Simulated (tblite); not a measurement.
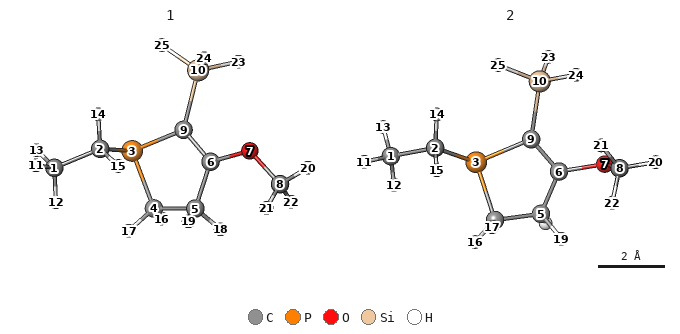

Two geometries of C$_{7}$H$_{15}$OPSi, drawn at one scale. One is the start of a relaxation, the other its converged end. A ball-and-stick model, seen from a free direction.

Method: GFN2-xTB geometry optimisation, gas phase in tblite 0.8.0. 

Question: Which one is relaxed?

Answer: Structure 1 is the relaxed one. The largest move after the best rigid fit is that of H21, 1.91 Å. By element the largest moves are H 1.91 Å, O 1.06 Å, C 0.74 Å, P 0.55 Å, Si 0.48 Å. Among the contacts that change: C5–C6 1.441 → 1.505 Å, C6–O7 1.425 → 1.362 Å, C2–P3 1.825 → 1.874 Å, C4–C5 1.486 → 1.529 Å. Bond angles that change, for instance: C2–P3–C9 114.6° → 97.0°, P3–C4–C5 96.8° → 108.9°, P3–C2–H14 115.7° → 106.2°. Groups turn about C6–O7 by about 100°, P3–C4 by about 55°, C4–C5 by about 50°. The energy falls by 1.212 eV in 195 geometry steps. The run took 2.4 s on 1 thread of Arm Neoverse V1, with other jobs on the host.
